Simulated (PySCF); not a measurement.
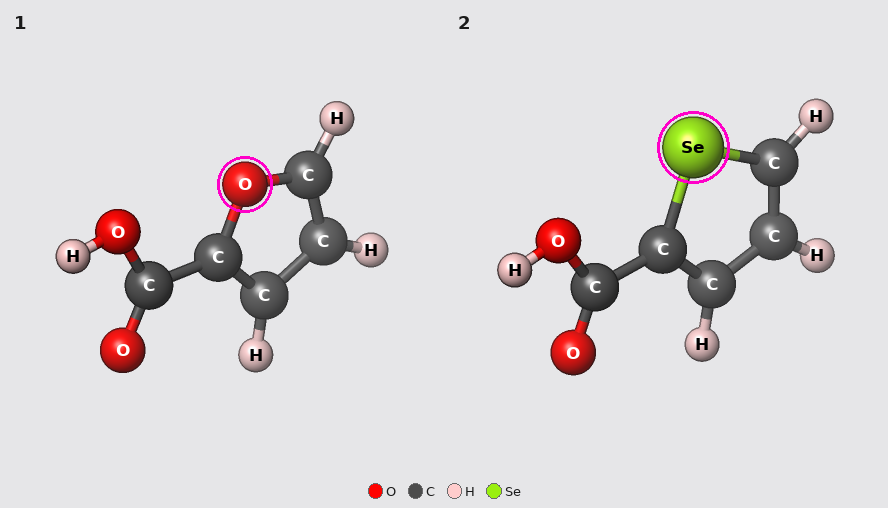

2 molecules with one skeleton, seen from the same side and at one scale; the atom that differs is circled. Each species is neutral and a spin singlet. Computed geometries: PBE0-D3(BJ)/def2-SVP optimisations, one conformation each. Properties computed with PySCF 2.14.0.

One atom differs, called X below: O in panel 1, Se in panel 2. Their formulas are C5H4O3 (`O=C(O)c1ccco1`), C5H4O2Se (`O=C(O)c1ccc[se]1`).

### In which is the HOMO–LUMO gap larger (CAM-B3LYP/def2-SVPD)?

In panel 1 (X = O).

### In which is the lowest vertical singlet excitation larger (CAM-B3LYP/def2-SVPD)?

In panel 1 (X = O).

Give the values. With PBE0-D3(BJ)/def2-SVP: mean length of X–C (Å), angle C–X–C (°). With CAM-B3LYP/def2-SVPD: dipole moment (D), HOMO energy (Kohn–Sham orbital) (eV), HOMO–LUMO gap (eV), mean static polarisability (bohr³), lowest vertical singlet excitation (eV).

```
                               quantity  1 (O)  2 (Se)   2 − 1
                 mean length of X–C (Å)  1.346   1.854  +0.508
                        angle C–X–C (°)  107.3    87.2   −20.1
                      dipole moment (D)   2.18    2.14   −0.04
   HOMO energy (Kohn–Sham orbital) (eV)  −8.53   −8.54   −0.01
                     HOMO–LUMO gap (eV)   8.14    7.71   −0.43
     mean static polarisability (bohr³)   68.7    89.5   +20.8
lowest vertical singlet excitation (eV)   5.36    4.80   −0.56
```

Wall time of the runs with 12 atoms in the input: TDDFT CAM-B3LYP/def2-SVPD (2 runs), 49 s to 1.7 min each; PBE0-D3(BJ)/def2-SVP geometry optimisation (2 runs), 79 s to 2.3 min each. They ran on one thread (processor not recorded). The times give a sense of scale, and aren't a controlled comparison.
